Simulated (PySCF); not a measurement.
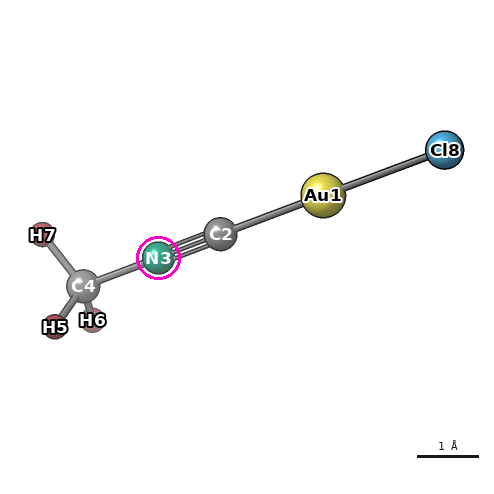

Orthographic view. Atoms fade into the background with distance from the viewer. Charge 0, singlet. Computed geometry: PBE0-D3(BJ)/def2-SVP optimisation. No frequency run is at hand to confirm it as a minimum.

Name the neighbours of the circled atom.

Answer. The circled atom is N3; it is bonded to C2, C4.

What is the shortest path along bonds from the circled atom to Cl8?

Answer. N3–C2–Au1–Cl8, 3 bonds; through space the two are 5.36 Å apart.

Which atom is farthest from the viewer?

Answer. H6, 1.5 Å behind the mean position.

Which atom is nearest the viewer?

Answer. Cl8, 1.7 Å in front of the mean position.

Time and hardware: the PBE0-D3(BJ)/def2-SVP geometry optimisation behind this (8 atoms in its input) needed 21 s of wall time on one thread (processor not recorded).
